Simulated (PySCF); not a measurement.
# C₄H₁₃GaO: runs on many settings, part 2 of 2

PySCF 2.14.0. Atoms count from 0. Earlier steps stand in the parts before.

## 5. NMR shieldings: BHandHLYP/pcSseg-1 in water

Job settings and geometry (Å):

```
{"job": {"kind": "nmr", "xc": "BHandHLYP", "basis": "pcSseg-1", "solvent": "water", "pop": true, "scf": {"guess": "huckel"}}, "charge": 0, "multiplicity": 1}
C      2.952293     0.163532    -0.280002
C      1.846569    -0.454718     0.589937
Ga     0.317133    -1.089490    -0.602259
O     -1.427195     0.018264     0.002631
C     -2.640709    -0.479958     0.528205
C     -1.406621     1.422806    -0.144086
H      3.766062     0.566905     0.324704
H      2.549246     0.970885    -0.896058
H      3.365829    -0.587476    -0.955155
H      1.519440     0.289506     1.330407
H      2.272801    -1.280276     1.174500
H      0.288749    -0.547321    -2.078195
H     -0.420196    -2.466781    -0.419610
H     -2.528707    -1.562246     0.587911
H     -2.826583    -0.070029     1.526630
H     -3.478102    -0.231263    -0.131999
H     -2.188259     1.751767    -0.836814
H     -0.427075     1.677612    -0.551720
H     -1.544478     1.917533     0.823511
```

Level: GIAO BHandHLYP/pcSseg-1 NMR shielding, non-relativistic, IEF-PCM water.

Log:

```text
final grid: 139168 points
cycle   1  E = -2158.3757913568  dE = -1.463e+00  |g| = 2.703e+00  |ddm| = 4.006e+00
cycle   2  E = -2158.6175522438  dE = -2.418e-01  |g| = 2.343e+00  |ddm| = 3.080e+00
cycle   3  E = -2159.8762322920  dE = -1.259e+00  |g| = 3.102e-01  |ddm| = 1.884e+00
cycle   4  E = -2159.8924143009  dE = -1.618e-02  |g| = 1.286e-01  |ddm| = 2.888e-01
cycle   5  E = -2159.8957850228  dE = -3.371e-03  |g| = 1.699e-02  |ddm| = 9.255e-02
cycle   6  E = -2159.8958441472  dE = -5.912e-05  |g| = 6.416e-03  |ddm| = 1.675e-02
cycle   7  E = -2159.8958557452  dE = -1.160e-05  |g| = 1.253e-03  |ddm| = 7.929e-03
cycle   8  E = -2159.8958562166  dE = -4.714e-07  |g| = 4.776e-04  |ddm| = 1.987e-03
cycle   9  E = -2159.8958562721  dE = -5.547e-08  |g| = 1.604e-04  |ddm| = 6.904e-04
cycle  10  E = -2159.8958562769  dE = -4.871e-09  |g| = 4.362e-05  |ddm| = 2.378e-04
cycle  11  E = -2159.8958562773  dE = -3.042e-10  |g| = 1.571e-05  |ddm| = 4.480e-05
converged SCF energy = -2159.8958562773

GIAO shielding tensors (ppm)
atom      isotropic    diamagn.    paramagn.     s11        s22        s33       span
  0 C      171.310     245.368     -74.058    160.119    169.026    184.786     24.667
  1 C      179.038     251.311     -72.273    168.445    177.670    191.000     22.555
  2 Ga    1452.121    2639.061   -1186.940   1382.824   1468.157   1505.382    122.558
  3 O      347.665     405.711     -58.046    310.012    355.867    377.116     67.104
  4 C      123.597     241.798    -118.201     91.588     94.891    184.311     92.723
  5 C      124.350     246.252    -121.902     94.072     96.614    182.364     88.292
  6 H       30.368      28.062       2.305     25.043     27.826     38.234     13.191
  7 H       30.538      31.004      -0.465     25.548     30.108     35.959     10.411
  8 H       30.739      29.229       1.510     26.235     28.751     37.232     10.998
  9 H       31.218      34.030      -2.812     26.838     29.798     37.018     10.180
 10 H       31.132      31.801      -0.669     26.045     29.624     37.727     11.682
 11 H       27.612      32.035      -4.423     21.506     24.823     36.508     15.002
 12 H       27.489      31.825      -4.336     20.672     24.707     37.090     16.418
 13 H       27.802      29.680      -1.878     22.852     26.766     33.788     10.936
 14 H       28.240      28.689      -0.449     24.438     25.476     34.804     10.366
 15 H       28.225      27.814       0.411     24.538     25.264     34.874     10.336
 16 H       28.236      29.807      -1.571     24.808     25.216     34.684      9.876
 17 H       27.921      32.096      -4.175     22.632     28.055     33.078     10.446
 18 H       28.222      30.713      -2.491     24.866     25.424     34.375      9.509
```

Wall time 49 s (1 thread of Intel Xeon at 2.70GHz, shared host); peak memory 1 GiB.

This run: σ C4 124.0, C0 171.3, C1 179.0, Ga2 1452, H11 27.55, H13 28.11 ppm (means over like atoms).

## 6. Ultraviolet spectrum: wB97X-D/def2-SVPD in acetonitrile

The job, as its differences from that of step 5:

```diff
@@ -1,2 +1,2 @@
-{"job": {"kind": "nmr", "xc": "BHandHLYP", "basis": "pcSseg-1", "solvent": "water", "pop": true, "scf": {"guess": "huckel"}}, "charge": 0, "multiplicity": 1}
+{"job": {"kind": "uv", "xc": "wB97X-D", "basis": "def2-SVPD", "solvent": "acetonitrile", "nstates": 1, "ntriplets": 0, "tda": false}, "charge": 0, "multiplicity": 1}
 C      2.952293     0.163532    -0.280002
```

With the program's defaults for keys left out, this is: TDDFT wB97X-D/def2-SVPD, vertical, IEF-PCM acetonitrile (non-equilibrium linear response), core orbitals frozen in the response.

Log:

```text
coarse grid: 65456 points
cycle   1  E = -2159.8249722573  dE = -2.266e-01  |g| = 6.074e-01  |ddm| = 5.444e+00
cycle   2  E = -2159.8284344408  dE = -3.462e-03  |g| = 6.479e-01  |ddm| = 1.247e+00
cycle   3  E = -2159.8887781098  dE = -6.034e-02  |g| = 5.053e-02  |ddm| = 6.559e-01
cycle   4  E = -2159.8892531538  dE = -4.750e-04  |g| = 2.801e-02  |ddm| = 1.012e-01
cycle   5  E = -2159.8894335906  dE = -1.804e-04  |g| = 6.253e-03  |ddm| = 3.903e-02
cycle   6  E = -2159.8894423473  dE = -8.757e-06  |g| = 2.286e-03  |ddm| = 1.134e-02
final grid: 139168 points
cycle   7  E = -2159.8894442707  dE = -2.421e-06  |g| = 2.383e-03  |ddm| = 1.435e-02
cycle   8  E = -2159.8894443451  dE = -7.435e-08  |g| = 2.614e-03  |ddm| = 5.623e-03
cycle   9  E = -2159.8894452065  dE = -8.614e-07  |g| = 1.781e-04  |ddm| = 2.793e-03
cycle  10  E = -2159.8894452220  dE = -1.557e-08  |g| = 1.004e-04  |ddm| = 5.461e-04
cycle  11  E = -2159.8894452279  dE = -5.852e-09  |g| = 2.511e-05  |ddm| = 4.220e-04
cycle  12  E = -2159.8894452281  dE = -2.183e-10  |g| = 1.164e-05  |ddm| = 7.424e-05
converged SCF energy = -2159.8894452281

Static polarisability (au): isotropic 119.911, principal 111.188 118.736 129.809

Singlet excitations
state   eV       nm        f      main configurations
  1   6.2287    199.1   0.00365   H->L 0.56, H->L+1 0.38
```

It took 63 s on 1 thread of Intel Xeon at 2.70GHz, shared host; peak memory 1.2 GiB.

This run: HOMO -8.88 eV, LUMO 1.77 eV; lowest singlet 6.23 eV.

## 7. Run by run: NMR shifts

Shifts (ppm), means over like atoms, with basis size and wall time:

| run | C4 | C0 | C1 | H11 | H13 | H6 | H9 | functions | time |
| --- | --- | --- | --- | --- | --- | --- | --- | --- | --- |
| PBE0/pcSseg-1 | 64.5 | 16.3 | 9.6 | 5.13 | 3.66 | 1.35 | 0.80 | 191 | 41 s |
| BHandHLYP/pcSseg-1 in water | 63.5 | 16.2 | 8.5 | 4.32 | 3.77 | 1.33 | 0.70 | 191 | 49 s |

## 8. Run by run: electronic excitations

Excitations and ground-state properties, with basis size and wall time:

| run | lowest singlet (eV) | brightest (eV) | f | gap (eV) | α (Å³) | μ (D) | functions | time |
| --- | --- | --- | --- | --- | --- | --- | --- | --- |
| PBE0/def2-SVPD | 5.81 | 6.85 | 0.115 | 7.03 | 13.25 | 4.27 | 245 | 62 s |
| wB97X-D/def2-SVPD in acetonitrile | 6.23 | 6.23 | 0.004 | 10.65 | 17.77 | 5.30 | 245 | 63 s |

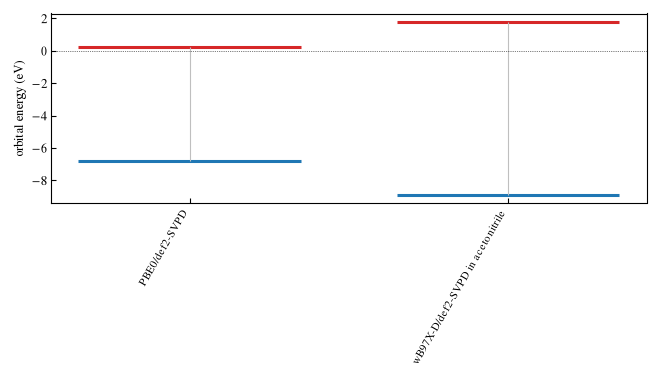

HOMO (blue) and LUMO (red) run by run.

## 9. Results

The summary covers parts 1 to 2.

```
                                                               quantity                        value
¹³C shifts against TMS (PBE0/pcSseg-1, means over atoms taken as alike)          64.5, 16.3, 9.6 ppm
 ¹H shifts against TMS (PBE0/pcSseg-1, means over atoms taken as alike)   5.13, 3.66, 1.35, 0.80 ppm
                                 ¹⁷O shifts against H2O (PBE0/pcSseg-1)                     -1.2 ppm
                                       shieldings of Ga (PBE0/pcSseg-1)               Ga2 1350.9 ppm
                                        lowest singlet (PBE0/def2-SVPD)  5.81 eV (213 nm), f = 0.002
                               brightest single state of those computed  state 5, 6.85 eV, f = 0.115
                                                         lowest triplet                      5.52 eV
                         largest coupling of the table (PBE0/def2-SVPD)     ¹J(C,H) C4–H13, 180.8 Hz
                                               range of the shift of C1               8.5 to 9.6 ppm
                                            range of the lowest singlet              5.81 to 6.23 eV
```

In words: Single values in the summary come from the first run of each kind that ended normally (PBE0/pcSseg-1; PBE0/def2-SVPD; PBE0/def2-SVPD), which need not be the best level. At PBE0/pcSseg-1: The widest tensor belongs to Ga2: span 138 ppm, with a paramagnetic part of -1289 ppm. The first singlet state (HOMO→LUMO 0.68, HOMO→LUMO+1 0.30) lies at 5.81 eV and is weak; of the 6 states computed, the strongest absorption comes from state 5 at 6.85 eV. The lowest triplet lies 0.29 eV below the lowest singlet (triplets in Tamm-Dancoff, singlets in full TDDFT). States above −ε(HOMO) lie where TDDFT describes them poorly and they hang on the basis; the brightest is among them. Of the pairs tabulated at PBE0/def2-SVPD, C4–H13 (mean over like pairs) couples most strongly (180.8 Hz; Fermi contact 179.8 Hz). Couplings across rotatable bonds belong to this one conformer; where others are populated, the observed values are averages, and the simulated multiplets take (2 J gauche + J anti)/3 across rotating chain bonds. Among the atoms with a shift in every run: Across the 2 runs the shift of C1 moves most, between 8.5 (BHandHLYP/pcSseg-1 in water) and 9.6 ppm (PBE0/pcSseg-1). The lowest singlet runs from 5.81 eV (PBE0/def2-SVPD) to 6.23 eV (wB97X-D/def2-SVPD in acetonitrile), while the orbital gap spans 7.03 to 10.65 eV. The lowest state need not be the same one in every run. The runs solved for a few states only, so the brightest column depends on that window. Spin-orbit coupling is left out, which matters for shieldings and couplings at and beside the heavy atoms. Couplings from bases without tight functions are rough.
